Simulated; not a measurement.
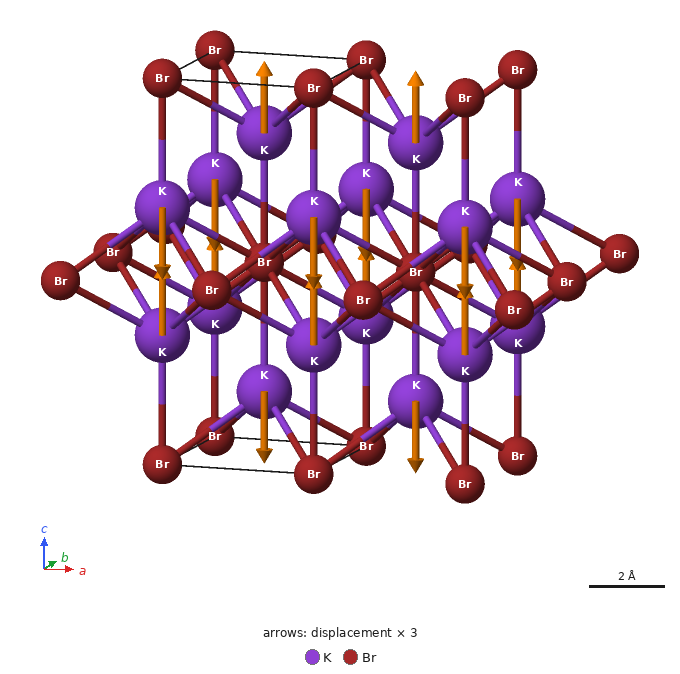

A relaxation of solid K2Br (built on the MoSi2 (C11b)_139 type) (coarse preliminary run). The starting structure is drawn; orange arrows show the displacements (the part carried along by the change of the cell is left out), 3 times their true length.

The picture is a ball-and-stick view of the conventional cell (2 times the calculation's cell), repeated 2 × 1 × 1 with one cell outlined, seen slightly off an axis. Lengths and directions refer to the drawn axes.

Case: MoSi2 (C11b) type (I4/mmm, No. 139).

Level of theory: DFT PBE, scalar-relativistic, plane waves, PAW.

Input file:
```yaml
crystal:
  lattice:
    - [-2.1629175041, 2.1629175041, 5.3059070021]
    - [2.1629175041, -2.1629175041, 5.3059070021]
    - [2.1629175041, 2.1629175041, -5.3059070021]
  atoms:
    - { symbol: K, position: [0.665, 0.665, 0.0] }
    - { symbol: K, position: [0.335, 0.335, 0.0] }
    - { symbol: Br, position: [0.0, 0.0, 0.0] }
basis:
  ecutwfc: 420
kpoints:
  mp_grid: { grid: [6, 6, 6] }
hamiltonian:
  xc: pbe
scf:
  occupations: { method: gaussian, width: 0.1 }
  lower_state_search: "off"
output:
  forces: true
  stress: true
  eigenvalues: true
relax:
  adjacent_minimum: "off"
  f_tol: 0.04
  max_steps: 70
  cell: { stress_tol: 0.4 }
```

Run as
```bash
dft run input.yaml --threads 1 --pin off --max-ram 2560MiB --backend cpu --events-out ev --progress --plain --runs-dir out
```

Atoms of which element are displaced furthest, and by how much?

Potassium: up to 0.66 Å, against 0.00 Å for bromine.

Describe the change and its energy.

The largest moves relative to the cell, 0.66 Å, are those of K1 and K2. K2 goes along +c. Br stays in place. Cell: a = b 4.326 → 4.155 Å (−4.0 %), c 10.612 → 15.865 Å (+49.5 %). Volume +37.9 %. Among the contacts that change: K1–Br3 3.555 → 5.977 Å, K1–K2 3.551 → 4.980 Å, K1–K2 (another image) 3.502 → 3.912 Å, K1–Br3 (another image) 3.525 → 3.529 Å. Near contacts open: K1–Br3 (3.55 → 5.98 Å), K2–Br3 (3.55 → 5.98 Å). Among the angles between lasting bonds that change: Br3–K1–Br3 120.4° → 112.7°, Br3–K1–Br3 75.7° → 72.1°. The space group stays I4/mmm (No. 139). After 10 accepted moves (12 points after the start) the energy has fallen by 1.100 eV per cell of the calculation. Largest force component: 0.49 eV/Å at the start, 0.018 eV/Å at the end. Pressure: 4.54 GPa at the start and 0.00 GPa at the end. The SCF was repeated twice at an unchanged geometry on a basis and grid sized afresh for the cell, which shifted the energy by 87.6 meV per cell of the calculation at most.

The PBE cell relaxation behind this (3 atoms in its input) took 22 s of wall time on one thread of Intel Xeon 6975P-C (Granite Rapids), with a peak memory of 0.44 GiB. The host was shared, so the time is rough. The program was a development build.
